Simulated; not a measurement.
# TaH2NClOF: geometry optimisation

The task: find the minimum of TaH2NClOF nearest to the start.

Computed with an electronic-structure code. Level: RKS B3LYP-D4/def2-SVP.

### Step 1. The system as given

SMILES `[NH]=[Ta]([OH])([F])[Cl]`, 7 atoms, charge 0, spin multiplicity 1.

Atoms are counted from 1 here; the program's logs count them from 0.

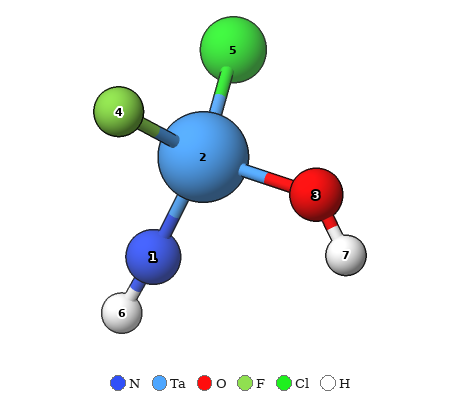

As it starts; colours as in the key; atoms are numbered from 1 in the order of the file.

As a file:

```
N    -0.8790    1.0085   -0.5073
Ta    0.2174    0.0145    0.4688
O     0.4977   -1.6206   -0.4709
F    -0.6288   -0.3292    2.1337
Cl    2.2253    1.1811    0.6899
H    -1.5232    1.6018   -1.0317
H     0.1519   -1.9240   -1.3281
```

### Step 2. Relaxation

The input, input.yaml:

```yaml
crystal:
  periodic: [false, false, false]
  atoms:
    - { symbol: "N", position_ang: [-0.879025, 1.008481, -0.50727] }
    - { symbol: Ta, position_ang: [0.217412, 0.014482, 0.468798] }
    - { symbol: O, position_ang: [0.497744, -1.620626, -0.470868] }
    - { symbol: F, position_ang: [-0.628834, -0.329199, 2.133723] }
    - { symbol: Cl, position_ang: [2.225275, 1.181096, 0.689864] }
    - { symbol: H, position_ang: [-1.523232, 1.601778, -1.031728] }
    - { symbol: H, position_ang: [0.151861, -1.924012, -1.328119] }
basis:
  gaussian: { orbitals: def2-SVP }
hamiltonian:
  xc: { name: B3LYP }
  dispersion: d4
output:
  forces: true
relax:
  f_tol: 0.003
  max_steps: 120
```

The run is started by

```bash
$ dft run input.yaml --threads 1 --pin off --max-ram 2560MiB --backend cpu --events-out ev --progress --plain --runs-dir out
```

Output:

```text
Warning: RAYON_NUM_THREADS=1 ignored (pool sized by the plan → 1); use --threads N
The last accepted step is kept in <dir> (removed where the run ends without a failure and the disk answers)
Engine: dft, x86_64-unknown-linux-gnu
Functional definition: B3LYP
  parameter a0 = 0.2
  parameter ax = 0.72
  parameter ac = 0.81
  exchange = (1 - a0 - ax)*slater_x + ax*b88_x + a0*exact_x
  correlation = (1 - ac)*vwn_rpa_c + ac*lyp_c
1066 factors; integrals over basis functions are off by at most 2.0e-4 eV
mean field evaluation 1: about -20342.1032 eV, gradient 9.3e1 eV
mean field evaluation 2: about -20203.3217 eV, gradient 2.5e2 eV
mean field evaluation 4: about -20358.2484 eV, gradient 1.9e1 eV
mean field evaluation 8: about -20359.0332 eV, gradient 7.2e-1 eV
mean field evaluation 16: about -20359.0827 eV, gradient 1.1e-4 eV
mean field -20359.08265875 eV, -748.1824878273 hartree, gradient 2.6e-5 eV, S^2 0.000000; 0 other end points of the search recorded, 0 dependent functions left out
the calculation of the forces begins
reference -20359.08295121 eV, -748.1824985749 hartree; 28, 28 occupied and 74, 74 virtual orbitals, 1066 factors
relax step   1: F+E_penalty+E_count = -20359.35533738 eV  Δ(F+E_penalty+E_count) = +0.000e0 eV  max|allowed force component| = 3.459e-1 eV/Å  Δτ_max = 0.0000 Å  (30 SCF iters, accepted)
these checks for a lower state are left out or cut short: starts, cluster_reference, orbital_swaps, neighbouring_geometries, increment
1066 factors; integrals over basis functions are off by at most 2.0e-4 eV
mean field -20359.08725324 eV, -748.1826566714 hartree, gradient 2.2e-5 eV, S^2 0.000000; 0 other end points of the search recorded, 0 dependent functions left out
the calculation of the forces begins
reference -20359.08754548 eV, -748.1826674112 hartree; 28, 28 occupied and 74, 74 virtual orbitals, 1066 factors
relax step   2: F+E_penalty+E_count = -20359.36058027 eV  Δ(F+E_penalty+E_count) = -5.243e-3 eV  max|allowed force component| = 1.137e-1 eV/Å  Δτ_max = 0.0131 Å  (34 SCF iters, accepted)
these checks for a lower state are left out or cut short: starts, cluster_reference, orbital_swaps, neighbouring_geometries, increment
1066 factors; integrals over basis functions are off by at most 2.0e-4 eV
mean field evaluation 32: about -20359.0880 eV, gradient 2.3e-5 eV
mean field -20359.08798498 eV, -748.1826835626 hartree, gradient 2.3e-5 eV, S^2 0.000000; 0 other end points of the search recorded, 0 dependent functions left out
the calculation of the forces begins
reference -20359.08827716 eV, -748.1826943000 hartree; 28, 28 occupied and 74, 74 virtual orbitals, 1066 factors
relax step   3: F+E_penalty+E_count = -20359.36132746 eV  Δ(F+E_penalty+E_count) = -7.472e-4 eV  max|allowed force component| = 4.762e-2 eV/Å  Δτ_max = 0.0070 Å  (35 SCF iters, accepted)
these checks for a lower state are left out or cut short: starts, cluster_reference, orbital_swaps, neighbouring_geometries, increment
1066 factors; integrals over basis functions are off by at most 2.0e-4 eV
mean field -20359.08862790 eV, -748.1827071893 hartree, gradient 2.3e-5 eV, S^2 0.000000; 0 other end points of the search recorded, 0 dependent functions left out
the calculation of the forces begins
reference -20359.08892004 eV, -748.1827179253 hartree; 28, 28 occupied and 74, 74 virtual orbitals, 1066 factors
relax step   4: F+E_penalty+E_count = -20359.36193947 eV  Δ(F+E_penalty+E_count) = -6.120e-4 eV  max|allowed force component| = 4.207e-2 eV/Å  Δτ_max = 0.0178 Å  (34 SCF iters, accepted)
these checks for a lower state are left out or cut short: starts, cluster_reference, orbital_swaps, neighbouring_geometries, increment
1066 factors; integrals over basis functions are off by at most 1.9e-4 eV
mean field -20359.08896415 eV, -748.1827195462 hartree, gradient 2.3e-5 eV, S^2 0.000000; 0 other end points of the search recorded, 0 dependent functions left out
the calculation of the forces begins
reference -20359.08925623 eV, -748.1827302801 hartree; 28, 28 occupied and 74, 74 virtual orbitals, 1066 factors
relax step   5: F+E_penalty+E_count = -20359.36220809 eV  Δ(F+E_penalty+E_count) = -2.686e-4 eV  max|allowed force component| = 2.612e-2 eV/Å  Δτ_max = 0.0159 Å  (35 SCF iters, accepted)
these checks for a lower state are left out or cut short: starts, cluster_reference, orbital_swaps, neighbouring_geometries, increment
1066 factors; integrals over basis functions are off by at most 1.9e-4 eV
mean field -20359.08897806 eV, -748.1827200576 hartree, gradient 2.3e-5 eV, S^2 0.000000; 0 other end points of the search recorded, 0 dependent functions left out
the calculation of the forces begins
reference -20359.08927015 eV, -748.1827307918 hartree; 28, 28 occupied and 74, 74 virtual orbitals, 1066 factors
relax step   6: F+E_penalty+E_count = -20359.36223170 eV  Δ(F+E_penalty+E_count) = -2.361e-5 eV  max|allowed force component| = 1.849e-2 eV/Å  Δτ_max = 0.0038 Å  (35 SCF iters, accepted)
these checks for a lower state are left out or cut short: starts, cluster_reference, orbital_swaps, neighbouring_geometries, increment
1066 factors; integrals over basis functions are off by at most 1.9e-4 eV
mean field -20359.08897339 eV, -748.1827198859 hartree, gradient 2.3e-5 eV, S^2 0.000000; 0 other end points of the search recorded, 0 dependent functions left out
the calculation of the forces begins
reference -20359.08926554 eV, -748.1827306221 hartree; 28, 28 occupied and 74, 74 virtual orbitals, 1066 factors
relax step   7: F+E_penalty+E_count = -20359.36223361 eV  Δ(F+E_penalty+E_count) = -1.911e-6 eV  max|allowed force component| = 1.802e-2 eV/Å  Δτ_max = 0.0081 Å  (34 SCF iters, accepted)
these checks for a lower state are left out or cut short: starts, cluster_reference, orbital_swaps, neighbouring_geometries, increment
1066 factors; integrals over basis functions are off by at most 1.9e-4 eV
mean field evaluation 64: about -20359.0889 eV, gradient 2.1e-1 eV
mean field -20359.08900557 eV, -748.1827210686 hartree, gradient 2.3e-5 eV, S^2 0.000000; 0 other end points of the search recorded, 0 dependent functions left out
the calculation of the forces begins
reference -20359.08929770 eV, -748.1827318041 hartree; 28, 28 occupied and 74, 74 virtual orbitals, 1066 factors
relax step   8: F+E_penalty+E_count = -20359.36226499 eV  Δ(F+E_penalty+E_count) = -3.138e-5 eV  max|allowed force component| = 7.029e-4 eV/Å  Δτ_max = 0.0045 Å  (35 SCF iters, accepted)
1066 factors; integrals over basis functions are off by at most 1.9e-4 eV
mean field -20359.08900557 eV, -748.1827210686 hartree, gradient 2.3e-5 eV, S^2 0.000000; 1 other end points of the search recorded, 0 dependent functions left out
the calculation of the forces begins
reference -20359.08929770 eV, -748.1827318041 hartree; 28, 28 occupied and 74, 74 virtual orbitals, 1066 factors
Total energy: -20359.36255711 eV, -748.1927739023 hartree
Atom 0 at    -0.887728     1.025305    -0.500306 Å, force    -0.000015    -0.000651     0.000703 eV/Å
Atom 1 at     0.206444     0.022366     0.457293 Å, force     0.000241     0.000341    -0.000259 eV/Å
Atom 2 at     0.486772    -1.606415    -0.479503 Å, force    -0.000113     0.000282     0.000370 eV/Å
Atom 3 at    -0.620067    -0.329668     2.125218 Å, force    -0.000017     0.000100    -0.000035 eV/Å
Atom 4 at     2.224725     1.173028     0.694693 Å, force     0.000029    -0.000008     0.000132 eV/Å
Atom 5 at    -1.526194     1.613474    -1.023717 Å, force     0.000240    -0.000366    -0.000432 eV/Å
Atom 6 at     0.177249    -1.966090    -1.319279 Å, force    -0.000366     0.000303    -0.000478 eV/Å
Dipole moment:    -0.233608    -0.198459    -0.514342 e Å
```

Run time: 63 s. Hardware: 1 thread of Intel Xeon Platinum 8259CL at 2.50GHz (Skylake/Cascade Lake), shared host; peak memory 0.24 GiB.

Step by step:

```csv
step,energy from step 1 (eV),largest force component (eV/Å)
1,0.0000,0.3459
2,-0.0052,0.1137
3,-0.0060,0.0476
4,-0.0066,0.0421
5,-0.0069,0.0261
6,-0.0069,0.0185
7,-0.0069,0.0180
8,-0.0069,0.0007
```

Bonds that changed most:

```csv
bond,before (Å),after (Å),change (Å)
O3–H7,0.973,0.965,-0.008
N1–H6,1.021,1.014,-0.007
Ta2–O3,1.907,1.900,-0.007
N1–Ta2,1.773,1.766,-0.006
Ta2–F4,1.899,1.894,-0.005
Ta2–Cl5,2.333,2.335,+0.003
```

### Step 3. Outcome

| quantity | value |
| --- | --- |
| energy gained | 0.0069 eV |
| root mean square move | 0.024 Å |
| dipole moment | 2.88 D |

What this shows: Bond lengths: N1–Ta2 1.766 Å, N1–H6 1.014 Å, Ta2–O3 1.900 Å, Ta2–F4 1.894 Å, Ta2–Cl5 2.335 Å, O3–H7 0.965 Å. Angles: Ta2–N1–H6 178.3°, N1–Ta2–O3 108.1°, N1–Ta2–F4 108.2°, N1–Ta2–Cl5 108.1°, O3–Ta2–F4 109.8°, O3–Ta2–Cl5 110.2°, F4–Ta2–Cl5 112.3°, Ta2–O3–H7 134.6°. No frequencies were computed here.
